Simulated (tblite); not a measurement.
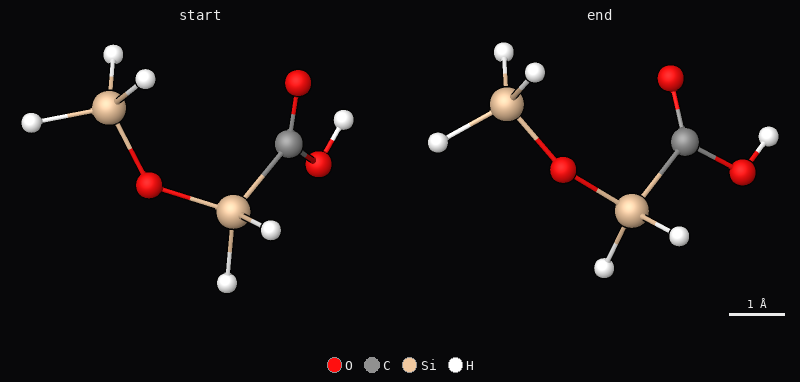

The structure of CH$_{6}$O$_{3}$Si$_{2}$ before (left) and after (right) a relaxation, at one scale.

A ball-and-stick model, seen at a tilt.

The calculation used GFN2-xTB geometry optimisation, gas phase in tblite 0.8.0. 

Describe what moved and what it gained.

Answer. The largest move after the best rigid fit is that of an O atom, 0.87 Å. Largest moves by element: O 0.87 Å, H 0.60 Å, Si 0.16 Å, C 0.16 Å. Among the contacts that change: O–Si 1.662 → 1.606 Å, H–Si 1.504 → 1.459 Å, O–Si 1.666 → 1.634 Å, C–O 1.372 → 1.342 Å. Among the angles between lasting bonds that change: Si–O–Si 136.2° → 159.8°, H–Si–H 104.9° → 114.8°, O–C–Si 120.0° → 112.2°. Among other motions, groups turn about C–Si by about 55°, O–Si by about 35°, O–Si by about 35°. The energy falls by 33.5 kJ/mol in 92 geometry steps. Cost: 0.8 s on 1 thread of Arm Neoverse N1, on a shared host.
